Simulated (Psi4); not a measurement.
Single-point calculation of CuF

System: CuF, multiplicity 3, SMILES [F][Cu].
Method: r2SCAN/cc-pVTZ, UKS (Psi4 1.11).

The run did not end well. The geometry is that of the parent species in another charge or spin state. The geometry comes from this level: PBE0-D4/def2-TZVP.

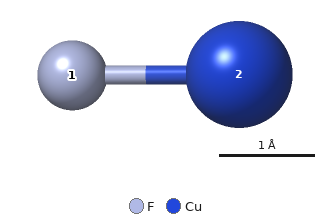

Figure 1. The structure (ball-and-stick view, seen on its broad side; atoms are numbered from 1 in the order of the input). Sticks mark near contacts. Bond lengths as drawn: Cu–F 1.76 Å.

### Input (input.dat)
```
memory 1600 MB

molecule {
  0 3
  F      0.751010    -0.268940     0.377080
  Cu    -0.751010     0.268940    -0.377080
  symmetry c1
}

set globals {
  basis cc-pVTZ
  reference uks
  puream true
  scf_type cd
  dft_radial_points 99
  dft_spherical_points 590
  cholesky_tolerance 0.001
  maxiter 100
}

E, wfn = energy("r2scan", return_wfn=True)
```

Hardware: 1 thread of Intel Xeon @ 2.70GHz, 189 GiB of memory available, shared host.

Run as:
```bash
psi4 input.dat output.dat -n 1
```

### Log
```
Psi4 1.11 release

   => Loading Basis Set <=

    Name: CC-PVTZ
    Role: ORBITAL
    Keyword: BASIS

         ---------------------------------------------------------
                                   SCF
                              UKS Reference
                        1 Threads,   1525 MiB Core
         ---------------------------------------------------------

  ==> Geometry <==

    Molecular point group: c1
    Full point group: C_inf_v

    Geometry (in Angstrom), charge = 0, multiplicity = 3:

       Center              X                  Y                   Z               Mass
    ------------   -----------------  -----------------  -----------------  -----------------
         F           -0.000000000000     0.000000000000     1.355474665440    18.998403162730
         CU           0.000000000000    -0.000000000000    -0.409216888458    62.929597720000

  Running in c1 symmetry.

  Rotational constants: A = ************  B =      0.37095  C =      0.37095 [cm^-1]
  Rotational constants: A = ************  B =  11120.89878  C =  11120.89878 [MHz]
  Nuclear repulsion =   78.265944935116750

  Charge       = 0
  Multiplicity = 3
  Electrons    = 38
  Nalpha       = 20
  Nbeta        = 18

  ==> Algorithm <==

  SCF Algorithm Type is CD.
  DIIS enabled.
  MOM disabled.
  Fractional occupation disabled.
  Guess Type is SAD.
  Energy threshold   = 1.00e-06
  Density threshold  = 1.00e-06
  Integral threshold = 1.00e-12

  ==> Primary Basis <==

  Basis Set: CC-PVTZ
    Blend: CC-PVTZ
    Number of shells: 30
    Number of basis functions: 98
    Number of Cartesian functions: 119
    Spherical Harmonics?: true
    Max angular momentum: 4

  ==> DFT Potential <==

   => LibXC <=

    Version 7.1.2

   => Composite Functional: R2SCAN <=

    r2SCAN Meta-GGA XC Functional  (0.1021/acs.jpclett.0c02405)

    Deriv               =              1
    GGA                 =           TRUE
    Meta                =           TRUE

    Exchange Hybrid     =          FALSE
    MP2 Hybrid          =          FALSE

   => Exchange Functionals <=

    1.0000   XC_MGGA_X_R2SCAN

   => Correlation Functionals <=

    1.0000   XC_MGGA_C_R2SCAN

   => LibXC Density Thresholds  <==

    XC_MGGA_C_R2SCAN:  1.00E-15
    XC_MGGA_X_R2SCAN:  1.00E-11

   => Molecular Quadrature <=

    Radial Scheme          =       TREUTLER
    Pruning Scheme         =           NONE
    Nuclear Scheme         =       TREUTLER

    Blocking Scheme        =         OCTREE
    BS radius alpha        =              1
    Pruning alpha          =              1
    Radial Points          =             99
    Spherical Points       =            590
    Total Points           =         112104
    Total Blocks           =            927
    Max Points             =            256
    Max Functions          =             98
    Weights Tolerance      =       1.00E-15

  ==> Integral Setup <==

  ==> CDJK: Cholesky-decomposed J/K Matrices <==

    J tasked:                     Yes
    K tasked:                      No
    wK tasked:                     No
    Integrals threads:              1
    Memory [MiB]:                 480
    Algorithm:                   Core
    Integral Cache:              NONE
    Schwarz Cutoff:             1E-12
    Cholesky tolerance:      1.00E-03
    No. Cholesky vectors:         424

  Cached 100.0% of DFT collocation blocks in 0.648 [GiB].

  Minimum eigenvalue in the overlap matrix is 8.1828070216E-04.
  Reciprocal condition number of the overlap matrix is 2.0612834990E-04.
    Using symmetric orthogonalization.

  ==> Pre-Iterations <==

  SCF Guess: Superposition of Atomic Densities via on-the-fly atomic UHF (no occupation information).
```

### Outcome

- outcome: stopped at the time limit
- wall time: 3.1 min
- peak memory: 2.2 GiB

### What went wrong

The run was cut off by its time limit, so the output is incomplete.
